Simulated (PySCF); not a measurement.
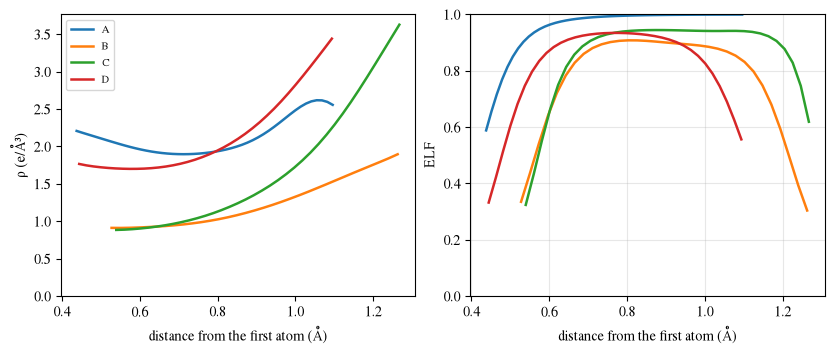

Figure. C3H9BCl3N (SMILES CN(C)(C)->B(Cl)(Cl)Cl). Electron density and ELF along straight lines between neighbouring atoms. The curves leave out the atomic cores.

Geometry: PBE0-D3(BJ)/def2-SVP.

Computed with PBE0/pcSseg-1, SCF density, gas phase, non-relativistic in PySCF 2.14.0.

The calculation's input:

```
{"job": {"kind": "nmr", "xc": "PBE0", "basis": "pcSseg-1"}, "charge": 0, "multiplicity": 1}
B     -0.000031     0.015301    -1.591142
N     -0.001385    -0.000732     0.069951
C      0.652924     1.223204     0.591226
C     -1.393855    -0.052655     0.576277
C      0.734094    -1.187320     0.569065
H      0.647629     1.196448     1.690055
H      0.105630     2.099359     0.226520
H      1.681061     1.261753     0.214740
H     -1.935499     0.826915     0.211585
H     -1.876939    -0.956370     0.189016
H     -1.378711    -0.065873     1.675228
H      0.250615    -2.091150     0.182215
H      1.764214    -1.145982     0.198583
H      0.720907    -1.185137     1.667984
Cl     1.752554     0.076474    -2.135101
Cl    -0.925271     1.510961    -2.122437
Cl    -0.826468    -1.525808    -2.153524
```

Command:

```sh
OMP_NUM_THREADS=1 python probes_run.py task.json out
```

Q: Which curve belongs to which contact (B–Cl, B–N, C–H and C–N)? The first atom named is at distance zero.

A: Curve A: C–H (1.10 Å): ρ at the midpoint is about 2 e/Å³; the ELF climbs to about 1 towards the hydrogen, as it does in any bond to H: an ordinary covalent bond to hydrogen. Curve B: B–Cl (1.84 Å): ρ at the midpoint is about 1.2 e/Å³, with its minimum of 0.91 e/Å³ about 0.6 Å from B; the ELF peaks at about 0.90 between the atoms (a shared but strongly polarised pair). Curve C: B–N (1.66 Å): ρ is about 1.2 e/Å³ halfway; the ELF peaks at about 0.95 between the atoms (a polar covalent bond). Curve D: C–N (1.48 Å): ρ at the midpoint is about 1.8 e/Å³; the ELF peaks at about 0.95 between the atoms; a shared electron pair.

The PBE0/pcSseg-1 NMR shielding run behind this (17 atoms in its input) took 47 s (wall time) on one thread of Arm Neoverse V1, with a peak memory of 1.1 GiB. The host was shared with other jobs.
